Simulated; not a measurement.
# ClF2H3Si2: molecular dynamics

Aim: follow the molecule's vibrations and see whether its bonds hold. The start is relaxed first. Runs: 250 steps of 0.5 fs under a Langevin thermostat at 400 K; 250 steps of 0.25 fs under a Langevin thermostat at 500 K. SMILES of the start: F[Si](F)([SiH3])Cl.

Program: an electronic-structure code. Level of theory: RKS BLYP/STO-3G. These are calculated values, not measurements.

## 1. The system as given

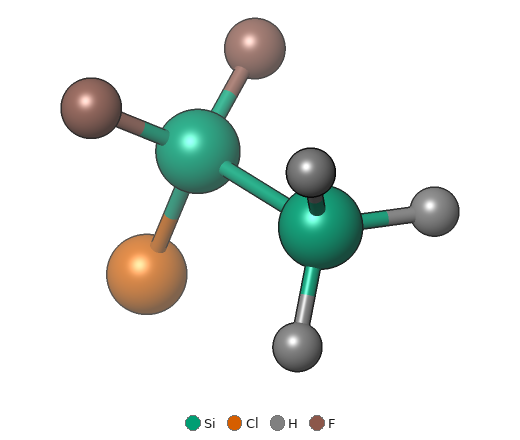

Start, viewed from a free direction; silicon teal, chlorine orange, hydrogen grey, fluorine brown.

As a file:

```xyz
8

Si    0.0000    0.0000    0.0000
Cl    0.0000    0.0000    2.1300
Si    2.0935    0.0000   -0.7393
H     2.5508   -1.3762   -0.9079
H     2.1573    0.6939   -2.0222
H     2.9510    0.6823    0.2255
F    -0.7489    1.2974   -0.5295
F    -0.7489   -1.2974   -0.5295
```

## 2. Relaxing the start

Contents of input.yaml:

```yaml
crystal:
  periodic: [false, false, false]
  atoms:
    - { symbol: Si, position_ang: [0.0, 0.0, 0.0] }
    - { symbol: Cl, position_ang: [0.0, 0.0, 2.13] }
    - { symbol: Si, position_ang: [2.0935, 0.0, -0.7393] }
    - { symbol: H, position_ang: [2.5508, -1.3762, -0.9079] }
    - { symbol: H, position_ang: [2.1573, 0.6939, -2.0222] }
    - { symbol: H, position_ang: [2.951, 0.6823, 0.2255] }
    - { symbol: F, position_ang: [-0.7489, 1.2974, -0.5295] }
    - { symbol: F, position_ang: [-0.7489, -1.2974, -0.5295] }
basis:
  gaussian: { orbitals: STO-3G }
hamiltonian:
  xc: blyp
relax:
  f_tol: 0.02
  max_steps: 40
output:
  orbitals: {}
```

Started as:

```console
dft run input.yaml --threads 1 --pin off --max-ram 2048MiB --backend cpu --events-out ev --progress --plain --runs-dir out
```

Output:

```text
Warning: RAYON_NUM_THREADS=1 ignored (pool sized by the plan → 1); use --threads N
The last accepted step is kept in <dir> (removed where the run ends without a failure and the disk answers)
Engine: dft, aarch64-unknown-linux-gnu
Functional definition: BLYP
  parameter beta = 0.0042
  parameter a = 0.04918
  parameter b = 0.132
  parameter c = 0.2533
  parameter d = 0.349
  exchange = b88_x(beta = beta)
  correlation = lyp_c(a = a, b = b, c = c, d = d)
534 factors; integrals over basis functions are off by at most 8.6e-6 eV
mean field evaluation 1: about -33356.0535 eV, gradient 3.2e1 eV
mean field evaluation 2: about -33352.7902 eV, gradient 4.7e1 eV
mean field evaluation 4: about -33359.9653 eV, gradient 2.0e0 eV
mean field evaluation 8: about -33359.9548 eV, gradient 4.9e-2 eV
mean field -33359.95478060 eV, -1225.9557259976 hartree, gradient 1.5e-5 eV, S^2 0.000000; 0 other end points of the search recorded, 0 dependent functions left out
the calculation of the forces begins
reference -33359.95501458 eV, -1225.9557345963 hartree; 33, 33 occupied and 7, 7 virtual orbitals, 534 factors
relax step   1: F+E_penalty+E_count = -33359.95478060 eV  Δ(F+E_penalty+E_count) = +0.000e0 eV  max|allowed force component| = 1.728e0 eV/Å  Δτ_max = 0.0000 Å  (23 SCF iters, accepted)
these checks for a lower state are left out or cut short: starts, cluster_reference, orbital_swaps, neighbouring_geometries, increment
534 factors; integrals over basis functions are off by at most 7.5e-6 eV
mean field evaluation 16: about -33359.7452 eV, gradient 8.0e0 eV
mean field -33360.16680456 eV, -1225.9635177344 hartree, gradient 7.2e-5 eV, S^2 0.000000; 0 other end points of the search recorded, 0 dependent functions left out
the calculation of the forces begins
reference -33360.16704038 eV, -1225.9635264005 hartree; 33, 33 occupied and 7, 7 virtual orbitals, 534 factors
relax step   2: F+E_penalty+E_count = -33360.16680456 eV  Δ(F+E_penalty+E_count) = -2.120e-1 eV  max|allowed force component| = 8.323e-1 eV/Å  Δτ_max = 0.1948 Å  (26 SCF iters, accepted)
these checks for a lower state are left out or cut short: starts, cluster_reference, orbital_swaps, neighbouring_geometries, increment
534 factors; integrals over basis functions are off by at most 7.2e-6 eV
mean field -33360.20809264 eV, -1225.9650350434 hartree, gradient 8.9e-5 eV, S^2 0.000000; 0 other end points of the search recorded, 0 dependent functions left out
the calculation of the forces begins
reference -33360.20833150 eV, -1225.9650438213 hartree; 33, 33 occupied and 7, 7 virtual orbitals, 534 factors
relax step   3: F+E_penalty+E_count = -33360.20809264 eV  Δ(F+E_penalty+E_count) = -4.129e-2 eV  max|allowed force component| = 3.848e-1 eV/Å  Δτ_max = 0.1009 Å  (27 SCF iters, accepted)
these checks for a lower state are left out or cut short: starts, cluster_reference, orbital_swaps, neighbouring_geometries, increment
534 factors; integrals over basis functions are off by at most 7.4e-6 eV
mean field evaluation 32: about -33360.2250 eV, gradient 1.1e-4 eV
mean field -33360.22501944 eV, -1225.9656570918 hartree, gradient 3.8e-6 eV, S^2 0.000000; 0 other end points of the search recorded, 0 dependent functions left out
the calculation of the forces begins
reference -33360.22525800 eV, -1225.9656658585 hartree; 33, 33 occupied and 7, 7 virtual orbitals, 534 factors
relax step   4: F+E_penalty+E_count = -33360.22501944 eV  Δ(F+E_penalty+E_count) = -1.693e-2 eV  max|allowed force component| = 8.793e-2 eV/Å  Δτ_max = 0.0406 Å  (24 SCF iters, accepted)
these checks for a lower state are left out or cut short: starts, cluster_reference, orbital_swaps, neighbouring_geometries, increment
534 factors; integrals over basis functions are off by at most 7.4e-6 eV
mean field -33360.22619339 eV, -1225.9657002336 hartree, gradient 8.2e-5 eV, S^2 0.000000; 0 other end points of the search recorded, 0 dependent functions left out
the calculation of the forces begins
reference -33360.22643192 eV, -1225.9657089994 hartree; 33, 33 occupied and 7, 7 virtual orbitals, 534 factors
relax step   5: F+E_penalty+E_count = -33360.22619339 eV  Δ(F+E_penalty+E_count) = -1.174e-3 eV  max|allowed force component| = 1.912e-2 eV/Å  Δτ_max = 0.0276 Å  (21 SCF iters, accepted)
534 factors; integrals over basis functions are off by at most 7.4e-6 eV
mean field -33360.22619339 eV, -1225.9657002336 hartree, gradient 8.2e-5 eV, S^2 0.000000; 1 other end points of the search recorded, 0 dependent functions left out
the calculation of the forces begins
reference -33360.22643192 eV, -1225.9657089994 hartree; 33, 33 occupied and 7, 7 virtual orbitals, 534 factors
Total energy: -33360.22643192 eV, -1225.9657089994 hartree
Atom 0 at    -0.007052     0.002412    -0.014426 Å, force    -0.002970    -0.003660    -0.016105 eV/Å
Atom 1 at    -0.049231    -0.029541     2.153005 Å, force    -0.006760    -0.003881     0.019116 eV/Å
Atom 2 at     2.173370     0.000543    -0.757947 Å, force     0.006277    -0.003398     0.007356 eV/Å
Atom 3 at     2.648081    -1.367749    -0.902755 Å, force    -0.005000     0.010213     0.008551 eV/Å
Atom 4 at     2.249771     0.658647    -2.054153 Å, force     0.000671     0.001022    -0.003614 eV/Å
Atom 5 at     3.026293     0.707972     0.184262 Å, force     0.005287    -0.001746    -0.015233 eV/Å
Atom 6 at    -0.886414     1.320436    -0.471752 Å, force     0.002934     0.005326     0.002856 eV/Å
Atom 7 at    -0.900018    -1.292721    -0.509135 Å, force    -0.000440    -0.003877    -0.002928 eV/Å
Dipole moment:     0.220276     0.008582    -0.638384 e Å
```

Wall time 14 s (1 thread of Arm Neoverse V1, shared host); peak memory 0.12 GiB.

Relaxation path:

```csv
step,energy from step 1 (eV),largest force component (eV/Å)
1,0.0000,1.7276
2,-0.2120,0.8323
3,-0.2533,0.3848
4,-0.2702,0.0879
5,-0.2714,0.0191
```

Step 1 is the start.

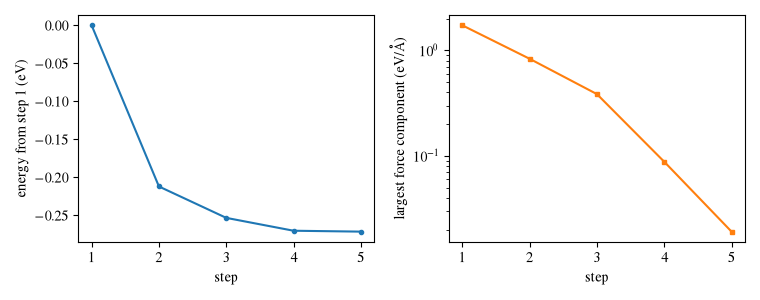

Energy and largest force along the relaxation.

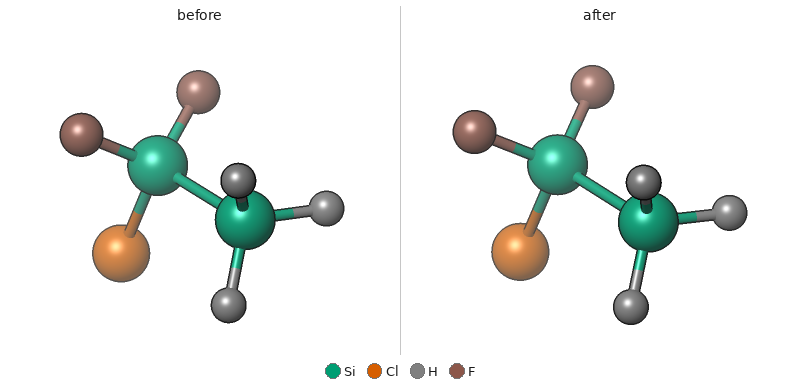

Before and after, at one scale.

After: Bond lengths: Si1–Cl2 2.168 Å, Si1–Si3 2.304 Å, Si3–H4 1.456 Å, Si3–H5 1.456 Å, Si3–H6 1.455 Å, Si1–F7 1.649 Å, Si1–F8 1.649 Å. Angles: Cl2–Si1–Si3 109.9°, Cl2–Si1–F7 106.2°, Cl2–Si1–F8 106.1°, Si3–Si1–F7 114.6°, Si3–Si1–F8 114.5°, F7–Si1–F8 104.8°, Si1–Si3–H4 110.0°, Si1–Si3–H5 109.7°, Si1–Si3–H6 110.2°, H4–Si3–H5 108.6°, H4–Si3–H6 109.3°, H5–Si3–H6 109.0°.

## 3. Run 1

250 steps of 0.5 fs under a Langevin thermostat at 400 K, from the relaxed start. H is given a mass of 10 u.

Contents of input.yaml:

```yaml
crystal:
  periodic: [false, false, false]
  atoms:
    - { symbol: Si, position_ang: [-0.007052, 0.002412, -0.014426] }
    - { symbol: Cl, position_ang: [-0.049231, -0.029541, 2.153005] }
    - { symbol: Si, position_ang: [2.17337, 0.000543, -0.757947] }
    - { symbol: H, position_ang: [2.648081, -1.367749, -0.902755] }
    - { symbol: H, position_ang: [2.249771, 0.658647, -2.054153] }
    - { symbol: H, position_ang: [3.026293, 0.707972, 0.184262] }
    - { symbol: F, position_ang: [-0.886414, 1.320436, -0.471752] }
    - { symbol: F, position_ang: [-0.900018, -1.292721, -0.509135] }
basis:
  gaussian: { orbitals: STO-3G }
hamiltonian:
  xc: blyp
md:
  timestep: 0.5
  n_steps: 250
  ensemble: nvt_langevin
  temperature: 400.0
  initial_velocities: maxwell_boltzmann
  seed: 702617
  friction: 0.02
  masses: [{ species: H, mass: 10.0 }]
```

Started as:

```console
dft run input.yaml --threads 1 --pin off --max-ram 2048MiB --backend cpu --events-out ev --progress --plain --runs-dir out
```

Output, cut to the lines that bear on the results:

```text
Warning: RAYON_NUM_THREADS=1 ignored (pool sized by the plan → 1); use --threads N
[...]
Functional definition: BLYP
[...]
525 factors; integrals over basis functions are off by at most 8.2e-6 eV
[...]
mean field -33360.22617102 eV, -1225.9656994116 hartree, gradient 3.0e-5 eV, S^2 0.000000; 0 other end points of the search recorded, 0 dependent functions left out
[...]
reference -33360.22640505 eV, -1225.9657080121 hartree; 33, 33 occupied and 7, 7 virtual orbitals, 525 factors
md step     0: t =     0.00 fs  T =   350.0 K  F+E_penalty+E_count = -33360.22617102 eV  E_kin = 0.361928 eV  (23 SCF iters)
[...]
md step    30: t =    15.00 fs  T =   239.6 K  F+E_penalty+E_count = -33360.05875508 eV  E_kin = 0.247789 eV  (21 SCF iters)
[...]
md step    60: t =    30.00 fs  T =   216.8 K  F+E_penalty+E_count = -33359.98633112 eV  E_kin = 0.224148 eV  (21 SCF iters)
[...]
md step    90: t =    45.00 fs  T =   285.2 K  F+E_penalty+E_count = -33359.93321973 eV  E_kin = 0.294895 eV  (20 SCF iters)
[...]
md step   120: t =    60.00 fs  T =   393.0 K  F+E_penalty+E_count = -33359.96880590 eV  E_kin = 0.406363 eV  (21 SCF iters)
md step   121: t =    60.50 fs  T =   403.6 K  F+E_penalty+E_count = -33359.97011937 eV  E_kin = 0.417404 eV  (20 SCF iters)
md step   122: t =    61.00 fs  T =   407.2 K  F+E_penalty+E_count = -33359.97394538 eV  E_kin = 0.421099 eV  (20 SCF iters)
```

## 4. The log goes on: dynamics from the start

Output, continued, cut to the lines that bear on the results:

```text
md step   123: t =    61.50 fs  T =   381.0 K  F+E_penalty+E_count = -33359.98043898 eV  E_kin = 0.394002 eV  (19 SCF iters)
[...]
md step   155: t =    77.50 fs  T =   341.3 K  F+E_penalty+E_count = -33359.95481529 eV  E_kin = 0.352910 eV  (21 SCF iters)
[...]
md step   187: t =    93.50 fs  T =   410.6 K  F+E_penalty+E_count = -33359.92797536 eV  E_kin = 0.424632 eV  (20 SCF iters)
[...]
md step   219: t =   109.50 fs  T =   162.3 K  F+E_penalty+E_count = -33359.74993607 eV  E_kin = 0.167843 eV  (20 SCF iters)
[...]
md step   249: t =   124.50 fs  T =   434.4 K  F+E_penalty+E_count = -33360.00069851 eV  E_kin = 0.449210 eV  (20 SCF iters)
[...]
md step   250: t =   125.00 fs  T =   511.2 K  F+E_penalty+E_count = -33359.99928143 eV  E_kin = 0.528653 eV  (23 SCF iters)
Total energy: -33359.99951613 eV, -1225.9573699980 hartree
Atom 0 at    -0.147471     0.250744     0.184672 Å, force    -1.046789    -0.731244    -0.739334 eV/Å
Atom 1 at    -0.150262    -0.202134     2.309290 Å, force    -0.156101     0.413502     0.079074 eV/Å
Atom 2 at     2.043870    -0.008426    -0.464733 Å, force     0.127446    -1.442006    -0.328767 eV/Å
Atom 3 at     2.516791    -1.437601    -0.433919 Å, force    -0.678685     0.930301    -0.197417 eV/Å
Atom 4 at     2.198511     0.531382    -1.800366 Å, force     0.133018     0.050801    -0.161207 eV/Å
Atom 5 at     2.934898     0.631189     0.438469 Å, force     0.419719     0.718588     0.496123 eV/Å
Atom 6 at    -0.933336     1.645512    -0.326056 Å, force     0.571520    -0.544950     0.668158 eV/Å
Atom 7 at    -1.203391    -0.918760    -0.403208 Å, force     0.629871     0.605008     0.183370 eV/Å
Dipole moment:     0.198269     0.170936    -0.586503 e Å
```

Run time: 8 min. Hardware: 1 thread of Arm Neoverse V1, shared host; peak memory 0.089 GiB.

## 5. What the atoms did

One step in 13; energies are changes from step 0:

```csv
time (fs),T (K),potential energy change (meV/atom)
0.0,350,0.0
6.5,267,21.0
13.0,226,24.7
19.5,288,20.0
26.0,298,28.9
32.5,183,28.9
39.0,179,39.4
45.5,309,35.3
52.0,331,25.0
58.5,365,31.3
65.0,426,18.7
71.5,522,16.3
78.0,347,33.9
84.5,484,29.1
91.0,510,33.0
97.5,465,36.3
104.0,285,46.1
110.5,172,58.6
117.0,347,34.1
123.5,458,27.8
125.0,511,28.4
```

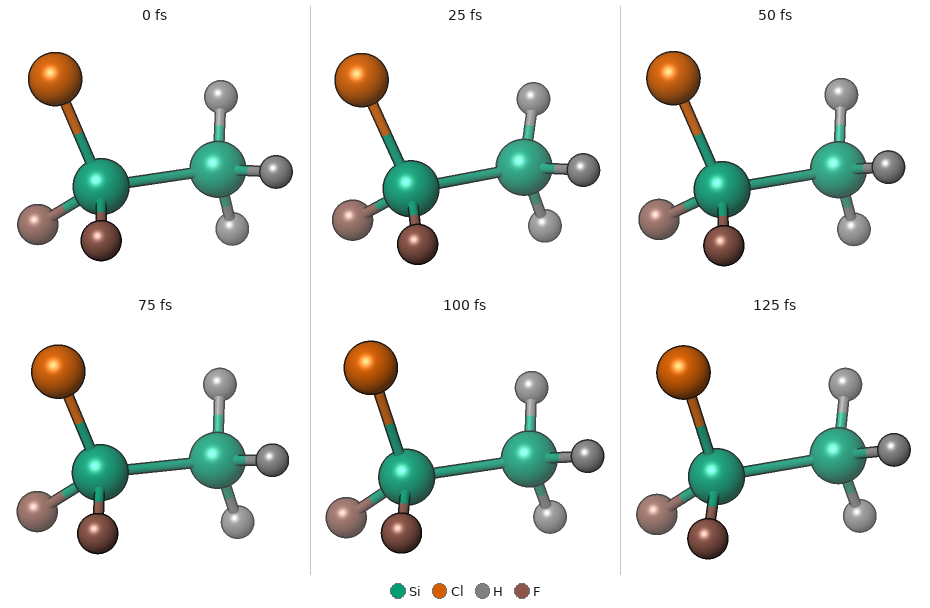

The system at six times, viewed from a chosen angle. Sticks join atoms within a bonding distance in each frame.

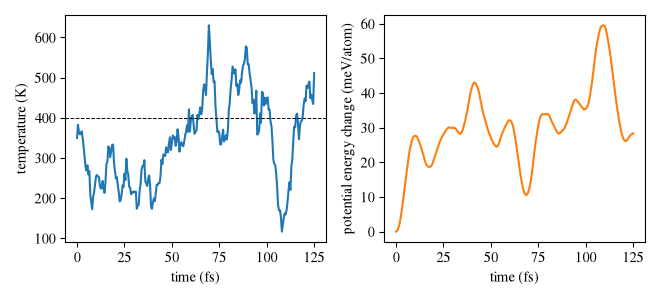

Time series of the run, each on its own scale. The dashed line is the set temperature.

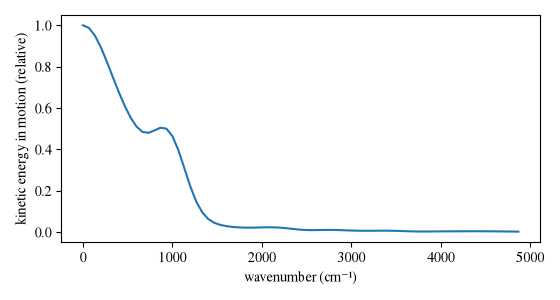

Power spectrum of the mass-weighted velocities; a run of 125 fs resolves no finer than about 530 cm⁻¹.

## 6. Snapshots as a file

Extended XYZ, with forces in eV/Å:

```xyz
8
time_fs=15.5 T=284 dE=0.1597
Si   -0.021   -0.059    0.006    0.500    1.542   -0.235
Cl   -0.077    0.029    2.123   -0.096   -0.204    0.861
Si    2.127    0.001   -0.707    1.804    0.508    0.226
H     2.635   -1.349   -0.852   -0.004   -0.183   -0.008
H     2.294    0.652   -1.996   -0.331   -0.045   -0.155
H     3.105    0.737    0.161   -0.895   -0.516   -0.270
F    -0.831    1.298   -0.465   -0.222   -0.082   -0.127
F    -0.851   -1.326   -0.543   -0.757   -1.021   -0.292
8
time_fs=31.0 T=217 dE=0.2389
Si   -0.030   -0.062   -0.016   -0.076   -0.908    0.744
Cl   -0.091    0.042    2.200   -0.061   -0.371   -0.643
Si    2.135    0.031   -0.689    0.262   -1.056   -1.233
H     2.582   -1.354   -0.798    0.063    0.106    0.014
H     2.317    0.628   -2.014   -0.286   -0.044    0.162
H     3.026    0.707    0.174    0.494    0.572    0.881
F    -0.764    1.337   -0.392   -0.860    0.447   -0.498
F    -0.864   -1.420   -0.591    0.464    1.253    0.575
8
time_fs=47.0 T=327 dE=0.2574
Si   -0.041   -0.072    0.000   -0.248    1.823    0.614
Cl   -0.082    0.014    2.239   -0.049   -0.332   -0.914
Si    2.158    0.020   -0.709    0.171    0.489    1.466
H     2.523   -1.365   -0.697    0.478   -0.512   -0.345
H     2.260    0.631   -2.013    0.083   -0.002   -0.283
H     3.043    0.732    0.285   -0.774   -0.456   -0.833
F    -0.813    1.397   -0.368    0.256   -1.478    0.064
F    -0.918   -1.374   -0.541    0.083    0.468    0.229
8
time_fs=62.5 T=366 dE=0.2253
Si   -0.066    0.030    0.077    2.009   -1.953    0.075
Cl   -0.075   -0.027    2.229   -0.050   -0.154    0.324
Si    2.159    0.047   -0.683   -1.222   -2.226   -0.329
H     2.538   -1.423   -0.698   -0.146    1.344   -0.212
H     2.218    0.619   -2.029    0.193   -0.033    0.234
H     2.991    0.685    0.267    0.666    0.671    0.489
F    -0.843    1.355   -0.290   -1.508    2.151   -0.720
F    -0.965   -1.242   -0.483    0.057    0.200    0.139
8
time_fs=78.0 T=347 dE=0.2710
Si   -0.036    0.084    0.160   -1.573    0.940   -2.851
Cl   -0.112   -0.108    2.216   -0.032   -0.018    1.843
Si    2.086    0.001   -0.651    1.152    1.805    0.338
H     2.563   -1.331   -0.737    0.245   -0.981    0.050
H     2.239    0.581   -2.011   -0.227   -0.122    0.688
H     2.960    0.756    0.331   -0.645   -0.624   -0.966
F    -0.911    1.453   -0.364    0.890   -1.024    0.738
F    -1.001   -1.120   -0.456    0.190    0.025    0.160
8
time_fs=94.0 T=424 dE=0.3029
Si   -0.083    0.232    0.141   -1.047   -1.641   -0.399
Cl   -0.126   -0.168    2.305   -0.004    0.518   -0.353
Si    2.075   -0.003   -0.604    0.365   -1.831    1.176
H     2.607   -1.418   -0.662   -0.751    1.042    0.137
H     2.246    0.540   -1.871    0.081    0.774   -1.680
H     2.918    0.710    0.297    0.484    0.428    0.450
F    -0.961    1.526   -0.411    0.360    0.133    0.499
F    -1.064   -1.019   -0.406    0.512    0.575    0.170
8
time_fs=109.5 T=162 dE=0.4762
Si   -0.153    0.255    0.083    1.596   -0.124    2.260
Cl   -0.124   -0.206    2.361   -0.098    0.741   -1.470
Si    2.052   -0.053   -0.549    0.407    2.704   -0.133
H     2.539   -1.373   -0.562    0.090   -1.341   -0.045
H     2.231    0.558   -1.903   -0.033   -0.422    0.775
H     2.908    0.701    0.423   -0.560   -0.412   -0.691
F    -0.985    1.580   -0.394    0.045    0.591    0.204
F    -1.114   -0.925   -0.371   -1.447   -1.735   -0.900
8
time_fs=125.0 T=511 dE=0.2269
Si   -0.147    0.251    0.185   -1.047   -0.731   -0.739
Cl   -0.150   -0.202    2.309   -0.156    0.413    0.079
Si    2.044   -0.008   -0.465    0.127   -1.442   -0.329
H     2.517   -1.438   -0.434   -0.679    0.930   -0.197
H     2.199    0.531   -1.800    0.133    0.051   -0.161
H     2.935    0.631    0.439    0.420    0.719    0.496
F    -0.933    1.645   -0.326    0.572   -0.545    0.668
F    -1.203   -0.919   -0.403    0.630    0.605    0.183
```

On run 1: Against a set 400 K the second half averages 404 K with a spread of 108 K. No bond forms or breaks.

## 7. Run 2

250 steps of 0.25 fs under a Langevin thermostat at 500 K, starting from the last frame of an earlier run, with new velocities.

Contents of input.yaml:

```yaml
crystal:
  periodic: [false, false, false]
  atoms:
    - { symbol: Si, position_ang: [-0.147471, 0.250744, 0.184672] }
    - { symbol: Cl, position_ang: [-0.150262, -0.202134, 2.30929] }
    - { symbol: Si, position_ang: [2.04387, -0.008426, -0.464733] }
    - { symbol: H, position_ang: [2.516791, -1.437601, -0.433919] }
    - { symbol: H, position_ang: [2.198511, 0.531382, -1.800366] }
    - { symbol: H, position_ang: [2.934898, 0.631189, 0.438469] }
    - { symbol: F, position_ang: [-0.933336, 1.645512, -0.326056] }
    - { symbol: F, position_ang: [-1.203391, -0.91876, -0.403208] }
basis:
  gaussian: { orbitals: STO-3G }
hamiltonian:
  xc: blyp
md:
  timestep: 0.25
  n_steps: 250
  ensemble: nvt_langevin
  temperature: 500.0
  initial_velocities: maxwell_boltzmann
  seed: 148058
  friction: 0.005
```

Started as:

```console
dft run input.yaml --threads 1 --pin off --max-ram 2048MiB --backend cpu --events-out ev --progress --plain --runs-dir out
```

Output, cut to the lines that bear on the results:

```text
Warning: RAYON_NUM_THREADS=1 ignored (pool sized by the plan → 1); use --threads N
[...]
Functional definition: BLYP
[...]
526 factors; integrals over basis functions are off by at most 8.7e-6 eV
[...]
mean field -33359.99927346 eV, -1225.9573610799 hartree, gradient 3.8e-5 eV, S^2 0.000000; 0 other end points of the search recorded, 0 dependent functions left out
[...]
reference -33359.99950618 eV, -1225.9573696324 hartree; 33, 33 occupied and 7, 7 virtual orbitals, 526 factors
md step     0: t =     0.00 fs  T =   437.5 K  F+E_penalty+E_count = -33359.99927346 eV  E_kin = 0.452410 eV  (22 SCF iters)
[...]
md step    30: t =     7.50 fs  T =   426.5 K  F+E_penalty+E_count = -33359.99874065 eV  E_kin = 0.441011 eV  (20 SCF iters)
[...]
md step    60: t =    15.00 fs  T =   419.8 K  F+E_penalty+E_count = -33359.99040971 eV  E_kin = 0.434100 eV  (20 SCF iters)
[...]
md step    90: t =    22.50 fs  T =   320.2 K  F+E_penalty+E_count = -33359.87564741 eV  E_kin = 0.331067 eV  (20 SCF iters)
[...]
md step   120: t =    30.00 fs  T =   392.7 K  F+E_penalty+E_count = -33360.01293180 eV  E_kin = 0.406035 eV  (20 SCF iters)
md step   121: t =    30.25 fs  T =   387.5 K  F+E_penalty+E_count = -33360.01354292 eV  E_kin = 0.400689 eV  (20 SCF iters)
md step   122: t =    30.50 fs  T =   385.9 K  F+E_penalty+E_count = -33360.01752589 eV  E_kin = 0.399036 eV  (20 SCF iters)
```

[end of part 1 of 2]
